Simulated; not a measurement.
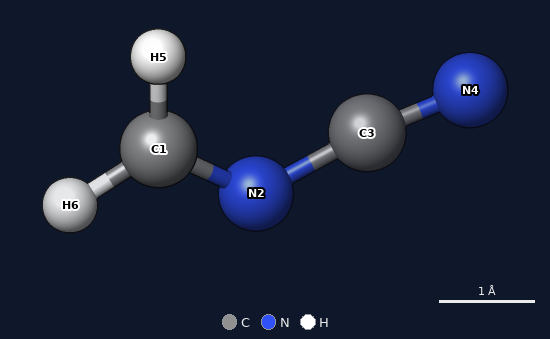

This is the input geometry for a relaxation of C2H2N2. The picture is a ball-and-stick view, seen at a tilt.

The start comes from PBE-D4/def2-SVP.

Level of theory: RKS PBE0-D4/def2-TZVP.

The input:
```yaml
crystal:
  periodic: [false, false, false]
  atoms:
    - {symbol: C, position_ang: [-0.385001, 0.855258, -0.196307]}
    - {symbol: N, position_ang: [-0.523582, -0.423231, -0.185435]}
    - {symbol: C, position_ang: [0.443786, -1.251328, 0.216049]}
    - {symbol: N, position_ang: [1.202847, -2.094915, 0.540355]}
    - {symbol: H, position_ang: [0.540498, 1.381395, 0.123852]}
    - {symbol: H, position_ang: [-1.236448, 1.468822, -0.544715]}
basis:
  gaussian: {orbitals: def2-TZVP}
hamiltonian: {xc: pbe0, dispersion: d4}
relax: {f_tol: 0.005, max_steps: 150}
```

Launched with:
```bash
dft run in.yaml --threads 2 --pin off --events-out ev --progress --plain --max-ram 4352MiB
```

### Where does the relaxation end?

N4 moves most after the best rigid fit: 0.076 Å. Largest moves by element: N 0.076 Å, H 0.065 Å, C 0.026 Å. Some distances before and after: C3–N4 1.180 → 1.156 Å, C1–H5 1.112 → 1.092 Å, C1–N2 1.286 → 1.269 Å. Among the angles between lasting bonds that change: C1–N2–C3 122.8° → 120.1°. Over 6 accepted moves (7 points after the start) the energy falls by 1.50 kcal/mol. Largest force component: 1.9 eV/Å at the start, 0.0037 eV/Å at the end. The line search rejected the trial step at point 5 of the run, counted from 0.

The structure at the end:

```xyz
6

C    -0.3808    0.8344   -0.1936
N    -0.5525   -0.4231   -0.1968
C     0.4263   -1.2338    0.2084
N     1.2075   -2.0187    0.5389
H     0.5444    1.3168    0.1282
H    -1.2028    1.4604   -0.5313
```

After the run, drawn alike:

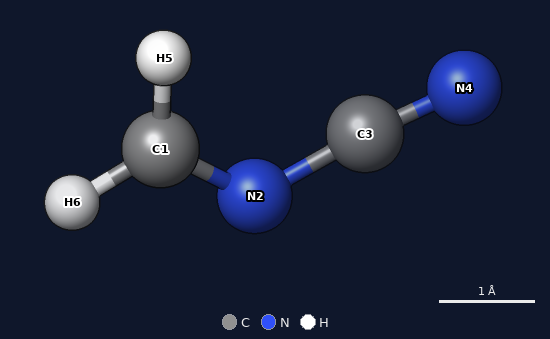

The PBE0-D4/def2-TZVP relaxation behind this (6 atoms in its input) needed 15 s of wall time on 2 threads of Arm Neoverse V2. The host was shared with other jobs. The program was a development build.
